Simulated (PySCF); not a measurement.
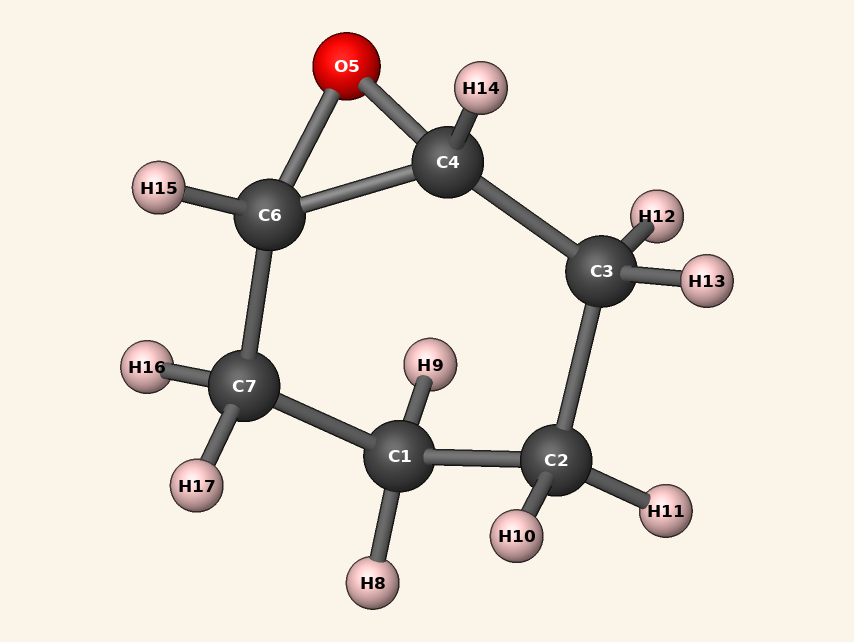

The questions are on isotropic NMR shieldings of the C atoms. Geometry: a frame of a GFN2-xTB molecular-dynamics simulation, not a minimum. Properties computed with GIAO PBE0/pcSseg-1 NMR shielding, non-relativistic, gas phase (PySCF 2.14.0).

Which C atom is the most shielded (lowest chemical shift)?

Answer. C1 (165.9 ppm).

Which C atom is the least shielded (highest chemical shift)?

Answer. C6 (137.0 ppm).

How wide is the range of C shifts?

Answer. 28.9 ppm.

List the isotropic NMR shieldings of the C atoms.

| atom | σ (ppm) |
| --- | --- |
| C1 | 165.9 |
| C2 | 156.7 |
| C3 | 149.1 |
| C4 | 138.0 |
| C6 | 137.0 |
| C7 | 155.0 |

Time and hardware: the PBE0/pcSseg-1 NMR shielding run behind this (17 atoms in its input) needed 52 s of wall time on one thread (processor not recorded).
